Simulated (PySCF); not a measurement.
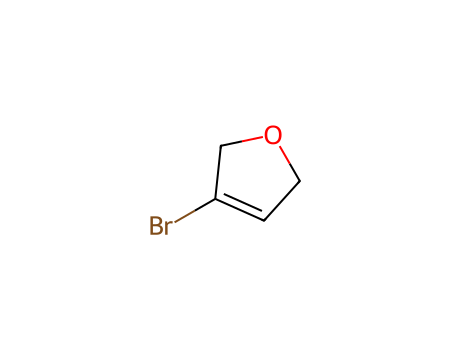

2D structure.

Question: Write the SMILES.

Answer: BrC1=CCOC1

Question: What is the molecular formula?

Answer: C4H5BrO.

Question: An optimisation with GFN2-xTB gave a structure of which point group?

Answer: Cs.

More results for the same structure follow; atom numbers are the same in all pictures, views and colours differ. Computed geometry: GFN2-xTB optimisation. No frequency run is at hand to confirm it as a minimum.

**Geometry**

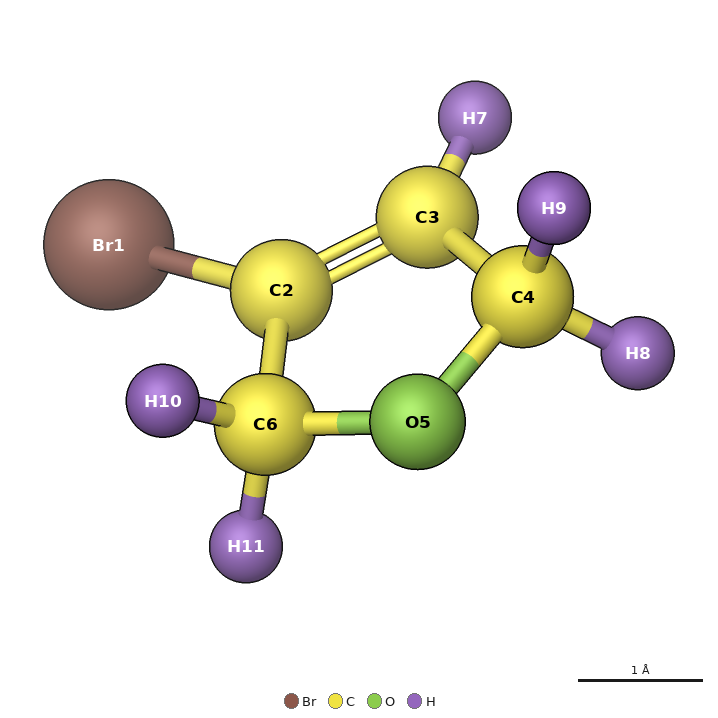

Numbered structure. No frequency run is at hand to confirm it as a minimum.

List the bonds and their lengths.

| bond | length (Å) | order |
| --- | --- | --- |
| Br1–C2 | 1.876 | single |
| C2–C3 | 1.323 | double |
| C2–C6 | 1.499 | single |
| C3–C4 | 1.495 | single |
| C3–H7 | 1.073 | single |
| C4–O5 | 1.424 | single |
| C4–H8 | 1.098 | single |
| C4–H9 | 1.099 | single |
| O5–C6 | 1.415 | single |
| C6–H10 | 1.100 | single |
| C6–H11 | 1.100 | single |

**Polarisability**

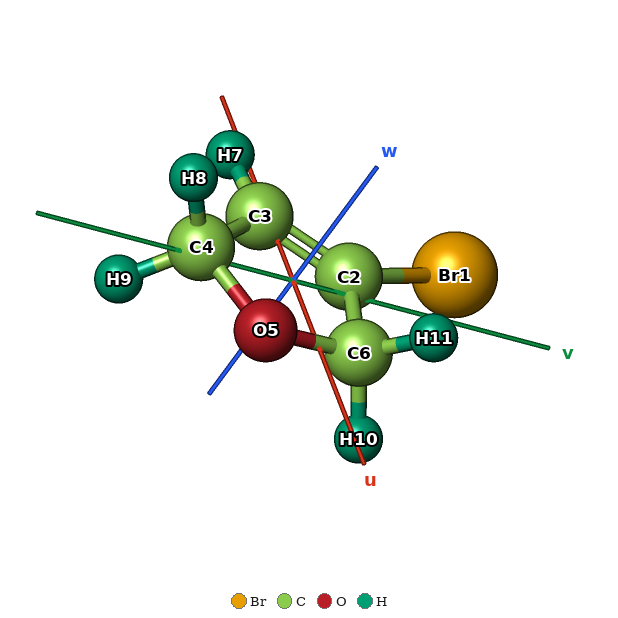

The lines u, v and w are the principal axes of the static dipole polarisability. No frequency run is at hand to confirm it as a minimum. Computed with PBE0/def2-SVPD (PySCF 2.14.0).

Question: Along which axis is the molecule most polarisable, and along which least?

Answer: Most along v (nearly parallel to the O5–C6 bond), least along w.

Question: Give the three principal values.

Answer: u 66.9, v 94.2, w 52.5 bohr³; mean 71.2, anisotropy 36.7 bohr³.

**Excitation**

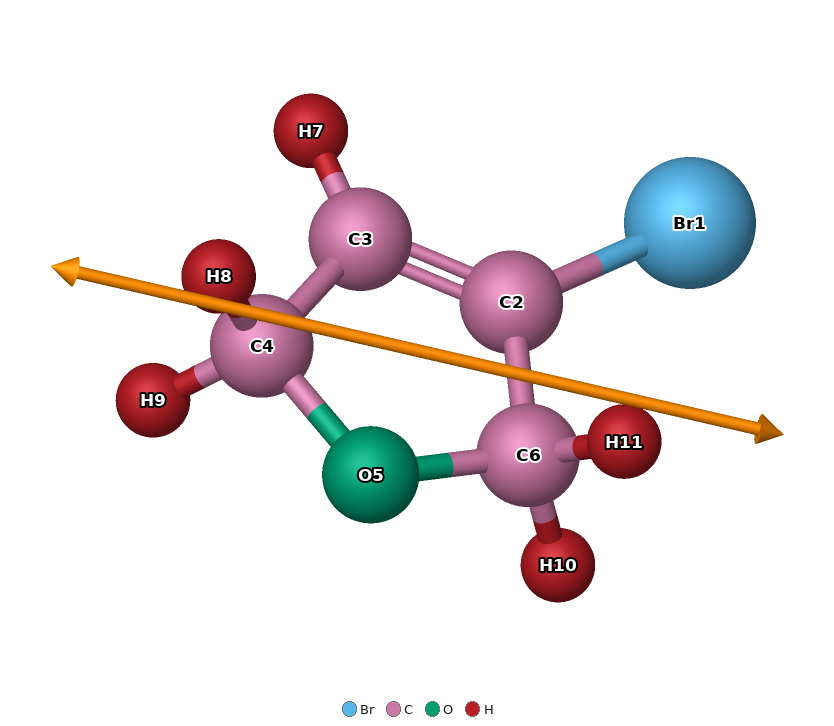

The double arrow shows the direction of the transition dipole to excited singlet state 2 (its length means nothing). No frequency run is at hand to confirm it as a minimum. Method: TDDFT PBE0/def2-SVPD, vertical, gas phase, core orbitals frozen in the response (PySCF 2.14.0).

Question: Where does the transition lie, and how strong is it?

Answer: 5.86 eV (212 nm), oscillator strength 0.12, mainly HOMO → LUMO (weight 0.84); transition dipole 2.29 D.

**Quadrupole coupling**

No frequency run is at hand to confirm it as a minimum. Electric field gradients from the ground-state density, PBE0/pcSseg-1 (PySCF 2.14.0), non-relativistic apart from any core potentials.

Give the largest field-gradient component, the quadrupole coupling constant and the asymmetry for 79Br at Br1 (Q = 313 mb), 17O at O5 (Q = −25.6 mb), 2H at H7 (Q = 2.86 mb), 2H at H8 (Q = 2.86 mb), 2H at H10 (Q = 2.86 mb).

```
atom  V_zz (a.u.)  e²qQ/h (MHz)     η
 Br1        7.871         578.8  0.07
  O5       −2.181         13.12  0.96
  H7        0.343         0.231  0.05
  H8        0.286         0.192  0.05
 H10        0.283         0.190  0.05
```

**NMR shielding**

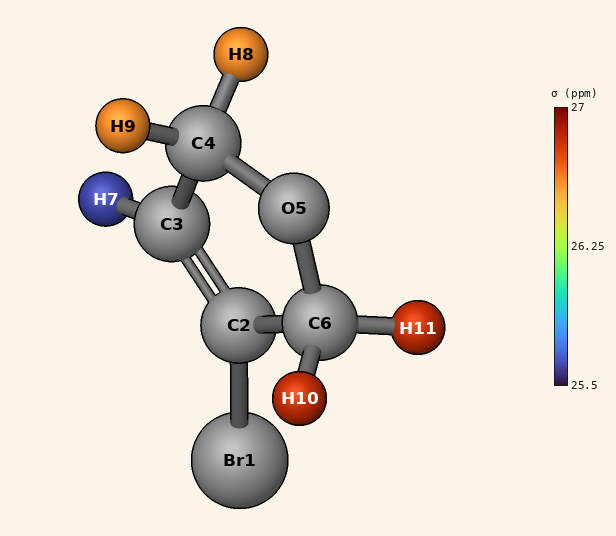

Atoms are coloured by their isotropic NMR shieldings (H only, the others grey). No frequency run is at hand to confirm it as a minimum. Properties computed with GIAO PBE0/pcSseg-1 NMR shielding, non-relativistic, gas phase (PySCF 2.14.0).

Give the isotropic NMR shieldings of the H atoms atom by atom.

```json
{"atom": "H7", "σ (ppm)": "25.62"}
{"atom": "H8", "σ (ppm)": "26.59"}
{"atom": "H9", "σ (ppm)": "26.59"}
{"atom": "H10", "σ (ppm)": "26.81"}
{"atom": "H11", "σ (ppm)": "26.81"}
```

The geometry is semi-empirical. Around Br such bond lengths and angles can be off by a tenth of an ångström or more and by several degrees, and values that hang on the shape move with them.

Wall times with 11 atoms in the input: PBE0/pcSseg-1 NMR shielding, 26 s; TDDFT PBE0/def2-SVPD, 36 s. They ran on one thread of Arm Neoverse N1. The times give a sense of scale, and aren't a controlled comparison. The hosts were shared, so the times are rough.
